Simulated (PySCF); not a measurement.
Run report: C$_{4}$H$_{9}$B, excited-state calculation

C$_{4}$H$_{9}$B, SMILES C=C(C)BC, computed with TDDFT PBE0/6-31+G*, vertical, gas phase, core orbitals frozen in the response (PySCF 2.14.0).

The geometry comes from this level: PBE0-D3(BJ)/def2-SVP.

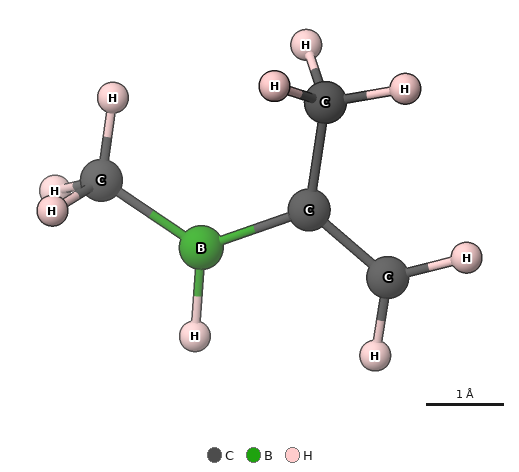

*The structure (ball-and-stick view, seen at a tilt).*

Input file:
```
{"job": {"kind": "uv", "xc": "PBE0", "basis": "6-31+G*"}, "charge": 0, "multiplicity": 1}
C     -1.564114     1.260399     0.376261
C     -0.650974     0.268364     0.362036
C     -1.045808    -1.158442     0.624957
B      0.824437     0.660470     0.049330
C      2.015837    -0.351030    -0.006649
H     -2.628002     1.079256     0.577245
H     -1.268855     2.296138     0.183264
H     -0.824078    -1.796504    -0.246672
H     -2.116716    -1.262588     0.856442
H     -0.472846    -1.581206     1.466510
H      1.055554     1.840615    -0.129945
H      2.691121    -0.143710    -0.852883
H      1.739927    -1.415664    -0.012283
H      2.630829    -0.170056     0.896892
```

The first line tells a small driver script what to run in PySCF; the rest is the geometry in Å.

Hardware: 1 CPU thread, shared host.

Command:
```bash
OMP_NUM_THREADS=1 python <driver script> task.json out
```

Output:
```
coarse grid: 11016 points
cycle   1  E = -182.4264421763  dE =  2.182e-01  |g| = 4.144e-01  |ddm| = 3.416e+00
cycle   2  E = -182.4164608224  dE =  9.981e-03  |g| = 4.568e-01  |ddm| = 2.699e+00
cycle   3  E = -182.4741406857  dE = -5.768e-02  |g| = 7.827e-02  |ddm| = 1.755e+00
cycle   4  E = -182.4755751954  dE = -1.435e-03  |g| = 2.803e-02  |ddm| = 1.156e-01
cycle   5  E = -182.4757838927  dE = -2.087e-04  |g| = 4.654e-03  |ddm| = 5.571e-02
cycle   6  E = -182.4757904434  dE = -6.551e-06  |g| = 1.041e-03  |ddm| = 2.042e-02
final grid: 104392 points
cycle   7  E = -182.4334956993  dE = -2.212e-05  |g| = 7.785e-03  |ddm| = 5.566e-02
cycle   8  E = -182.4334923476  dE =  3.352e-06  |g| = 8.652e-03  |ddm| = 2.697e-02
cycle   9  E = -182.4335129457  dE = -2.060e-05  |g| = 3.091e-04  |ddm| = 1.512e-02
cycle  10  E = -182.4335129688  dE = -2.308e-08  |g| = 1.225e-04  |ddm| = 1.401e-03
cycle  11  E = -182.4335129727  dE = -3.979e-09  |g| = 2.908e-05  |ddm| = 3.361e-04
cycle  12  E = -182.4335129729  dE = -1.921e-10  |g| = 9.986e-06  |ddm| = 5.384e-05
```

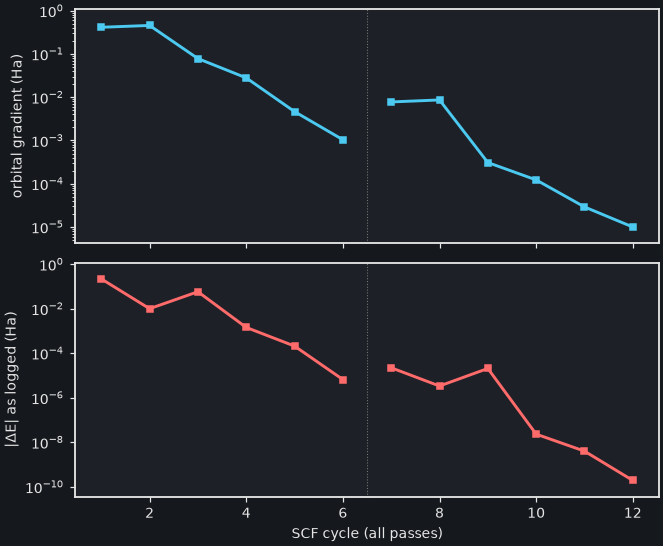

*Convergence of the self-consistent field: orbital gradient and size of the energy change against the SCF cycle. The dotted line marks the change from a coarse to the final integration grid.*

The first 6 cycles use a coarse grid, the final grid takes over at cycle 7, and the field converges after 12 cycles in all.

```
converged SCF energy = -182.4335129729

Static polarisability (au): isotropic 62.650, principal 44.119 62.267 81.564

Singlet excitations
state   eV       nm        f      main configurations
  1   5.3714    230.8   0.00214   H-1->L 0.99
  2   5.6432    219.7   0.04579   H-2->L 0.82, H->L 0.17
  3   5.6917    217.8   0.21390   H->L 0.79, H-2->L 0.17
  4   6.8606    180.7   0.01264   H->L+1 0.91
  5   7.2017    172.2   0.00062   H-3->L 0.96
  6   7.3651    168.3   0.02206   H->L+2 0.66, H->L+3 0.21
  7   7.4443    166.5   0.10478   H->L+3 0.72, H->L+2 0.24
  8   7.6781    161.5   0.00522   H->L+4 0.93
  9   7.7516    159.9   0.00747   H-1->L+1 0.98
 10   7.8886    157.2   0.00245   H-1->L+3 0.48, H-1->L+2 0.25, H-4->L 0.14

Triplet excitations (Tamm-Dancoff, eV): 3.4813 4.8440 5.1826 6.5258
```

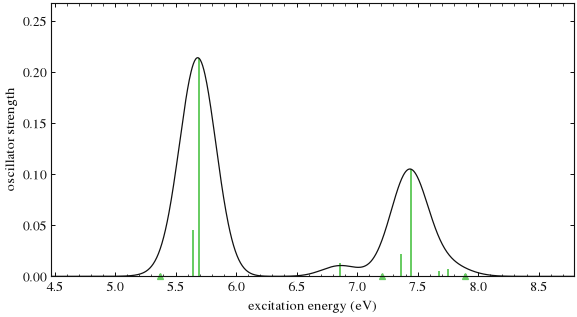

*Computed excitations as sticks (degenerate states added up, dark ones marked on the axis), with a Gaussian envelope of 0.35 eV full width at half maximum, scaled to the tallest.*

Of the 10 states the lowest lies at 5.37 eV (f = 0.002); the strongest line is at 5.69 eV, or 218 nm (f = 0.214).

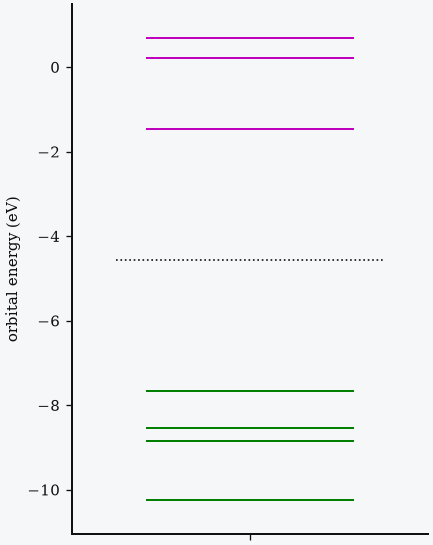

*Orbital energies near the frontier; the dotted line parts filled from empty levels, and levels within 0.02 eV of each other stand side by side.*

Highest filled −7.66 eV, lowest empty −1.46 eV, 6.20 eV apart.

Results in brief:

```csv
quantity,value
outcome,converged
total energy,−182.433513 hartree
HOMO,−7.66 eV
LUMO,−1.46 eV
dipole moment,0.67 D
mean polarisability,62.65 a.u.
lowest singlet excitation,5.37 eV
wall time,11 s
peak memory,0.6 GiB
```

Hardware: one thread of Arm Neoverse V2. The machine was shared with other jobs.
